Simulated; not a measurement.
BCl2FH2O···HCl

```yaml
atoms:
  - { symbol: B, position_ang: [-0.7440, 0.3054, -0.5763] }
  - { symbol: Cl, position_ang: [1.3202, 0.3851, -1.1981] }
  - { symbol: Cl, position_ang: [-1.5947, -0.5250, -1.9080] }
  - { symbol: Cl, position_ang: [-1.1609, 1.9936, -0.2193] }
  - { symbol: H, position_ang: [0.4590, -0.3244, 1.2132] }
  - { symbol: O, position_ang: [-0.6400, -0.5079, 0.6236] }
  - { symbol: H, position_ang: [1.6641, 0.1964, 0.2254] }
  - { symbol: F, position_ang: [1.5045, -0.0867, 1.4140] }
  - { symbol: H, position_ang: [-0.8082, -1.4367, 0.4255] }
```

A transition-state structure; geometry: PBE0-D4/def2-TZVP.

Level of theory: RKS PBE0-D4/def2-TZVPP.

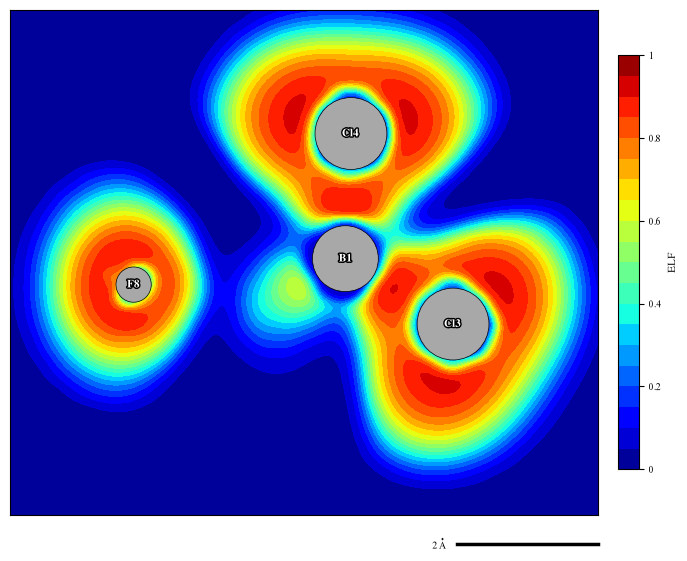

Figure 1. ELF on the plane of atoms Cl3, B1 and Cl4. Grey discs cover the atomic cores.

### Read the bonding off the picture.

Atoms in the plane: B, Cl and F. B–Cl (1.78 Å): the ELF peaks at about 0.90 between the atoms; a shared but strongly polarised pair. The ELF also peaks beside Cl3, F8 and Cl4, away from the bonds: lone-pair regions.

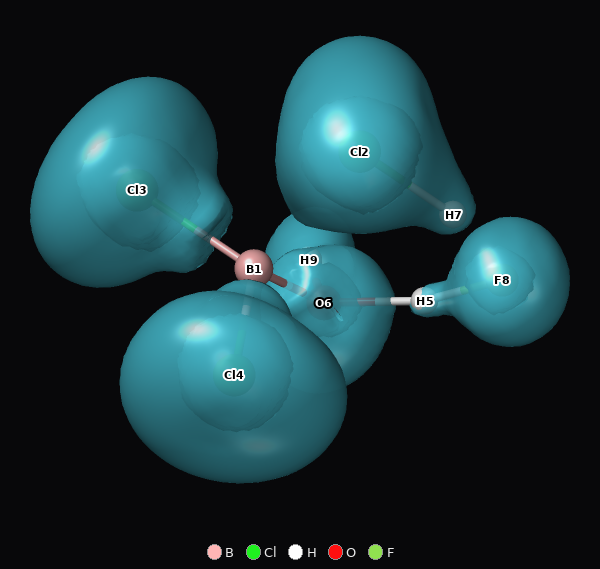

Figure 2. Isosurface of the ELF at 0.75 (cyan), seen from one side. Only the valence region is drawn (cores and ρ < 0.01 e/Å³ removed).

### Identify the bonds, lone pairs and shells in this picture.

The surface consists of two regions on Cl in which the atom's valence shell and bonds are merged, one joined region spread over several atoms (Cl, H), in which their bonds and any lone pairs are merged, one joined region spread over several atoms (F, H), in which their bonds and any lone pairs are merged and one joined region spread over several atoms (H, O), in which their bonds and any lone pairs are merged. Profiles from the grid: F8···H7 (1.23 Å): the ELF climbs to about 0.90 towards the hydrogen, whose own shell it is. O6···H5 (1.26 Å): the ELF peaks at about 0.90 between the atoms.

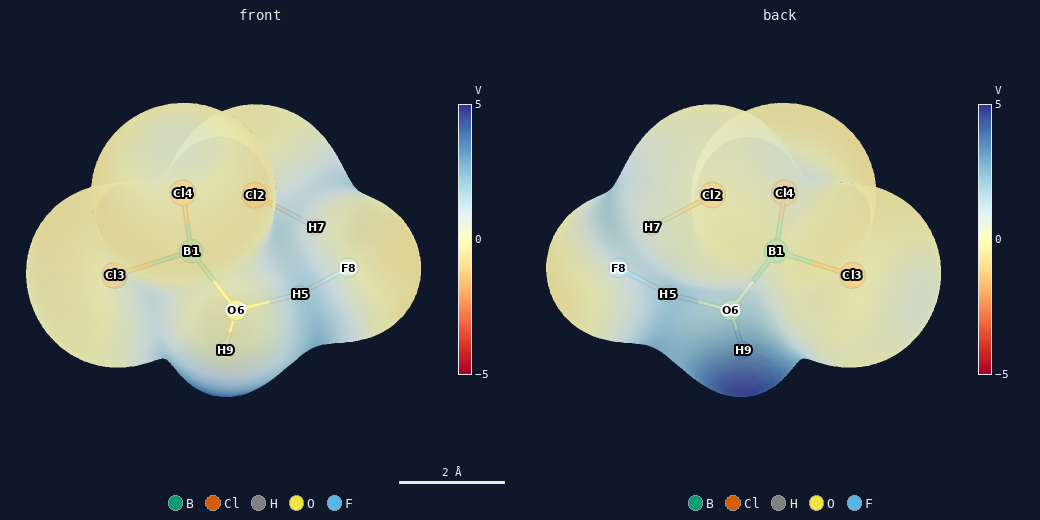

Figure 3. The electrostatic potential painted on the density surface at 0.004 e/bohr³, seen from the front and from behind; the colour scale runs from red (negative) to blue (positive).

### Which sites attract a positive test charge, and which a negative one?

A positive charge is drawn to the negative regions and a negative charge to the positive ones. The most negative region (about −0.5 V) lies over Cl4 and F8, the most positive (about +4.7 V) over H9. Cl2 shows a σ-hole: about +0.5 V at the tip opposite its bond, against about +0.1 V on its flanks. Cl3 shows a σ-hole: about +0.7 V at the tip opposite its bond, against about −0.1 V on its flanks. Cl4 shows a σ-hole: about +0.5 V at the tip opposite its bond, against about −0.4 V on its flanks.

Cost: a run of the PBE0-D4/def2-TZVPP calculation behind this (9 atoms in its input) took 2.2 s (wall time) on 8 threads of Arm Neoverse V2. The command was `dft run in.yaml --threads 8 --pin off --events-out ev --progress --plain --max-ram 19148MiB`. The host was shared, so the time is rough. The program was a development build.
